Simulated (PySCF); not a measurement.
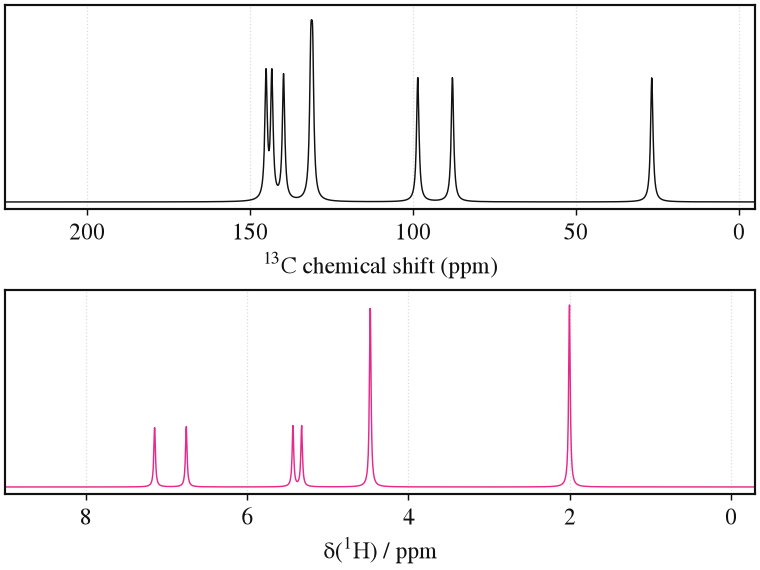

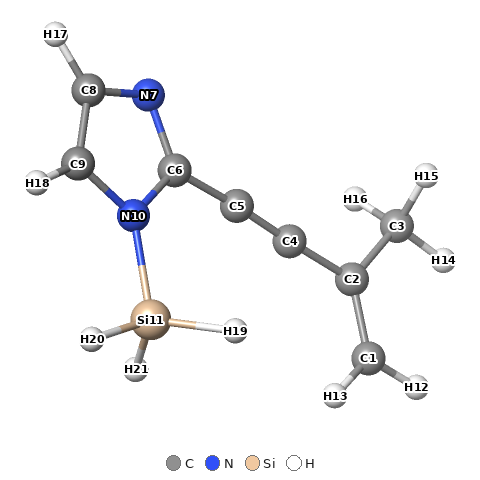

Spectrum and numbered structure of C₈H₁₀N₂Si, SMILES C=C(C)C#Cc1nccn1[SiH3]. GIAO shifts, WP04/pcSseg-2, PySCF 2.14.0, at a PBE0-D3(BJ)/def2-SVP geometry (no frequency check), against TMS for ¹³C and TMS for ¹H computed at the same level. Gas phase, fully decoupled, line heights follow the number of nuclei, widths are arbitrary (no quadrupolar broadening); values of one conformer, averaged over methyl-type rotors and exact or near symmetry.

Question: Which atoms give which ¹³C line?

Answer:
| δ (ppm) | nuclei | atoms |
| --- | --- | --- |
| 145.0 | 1 | C6 |
| 143.3 | 1 | C8 |
| 139.7 | 1 | C2 |
| 131.3 | 1 | C9 |
| 130.8 | 1 | C1 |
| 98.5 | 1 | C4 |
| 87.9 | 1 | C5 |
| 26.7 | 1 | C3 |

The order of signals that lie close, as those under 2 ppm apart, is within the error of the method.

Question: Which atoms give which ¹H line?

Answer:
| δ (ppm) | nuclei | atoms |
| --- | --- | --- |
| 7.15 | 1 | H17 |
| 6.76 | 1 | H18 |
| 5.43 | 1 | H13 |
| 5.33 | 1 | H12 |
| 4.47 | 3 | H19, H20, H21 |
| 2.00 | 3 | H14, H15, H16 |

Timing: the WP04/pcSseg-2 NMR shielding run behind this (21 atoms in its input) took 3.1 min on one thread of Arm Neoverse V2, with a peak memory of 3 GiB. The host was shared with other jobs.
